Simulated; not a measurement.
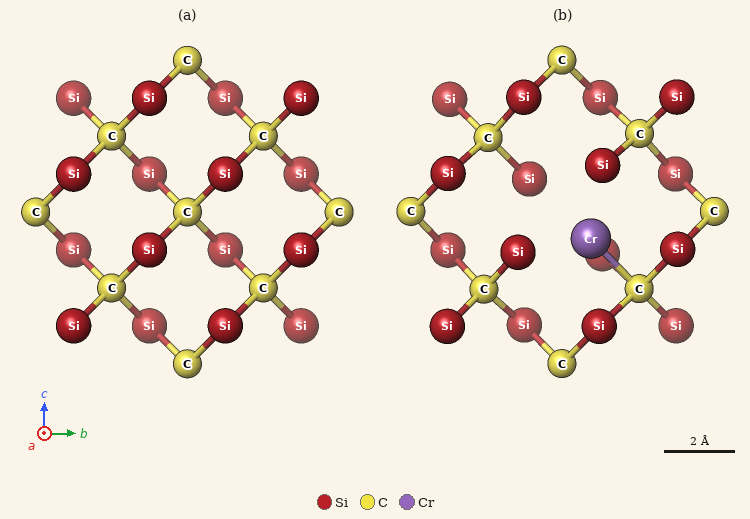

Left: perfect SiC. Right: the same region with one point defect, after relaxing the atoms in a supercell of 64 sites. A ball-and-stick model of the atoms within 5.4 Å of one point, in a slice 4.2 Å thick across the line of sight, seen along the a axis.

These are results of DFT, PBEsol, PAW, plane waves, not measurements. Settings: plane-wave cutoff 420 eV; k-point mesh 1 × 1 × 1; mesh shifted by (0.25, 0.25, 0.25); collinear spin. Fermi-Dirac smearing of 0.01 eV. A uniform background neutralises the charged cell. The axes drawn are those of the host's conventional cell.

> What kind of defect was made?

A carbon atom is replaced by chromium.

The charge state of the cell is −1.

> How does the lattice respond?

In the host the C atom has 4 Si at 1.89 Å; the Cr atom ends with 3 C at 2.14 to 2.20 Å, 6 Si at 2.16 to 2.55 Å. Of the host's atoms, a silicon atom moves furthest from its site, by 0.28 Å. The Cr atom itself moves 1.36 Å from where it was put. The cell's net moment is 1.00 μB.

Limits of the set-up: the cell is charged, on a uniform background, and energies carry no finite-size correction.

Timing: the PBEsol relaxation behind this (64 atoms in its input) took 2.7 min (wall time) on 7 threads of Arm Neoverse V2. The command was `dft run in.yaml --threads 7 --pin off --max-ram 13300MiB --runs-dir r --events-out ev --progress --plain`. The machine was shared, and the program was a development build.
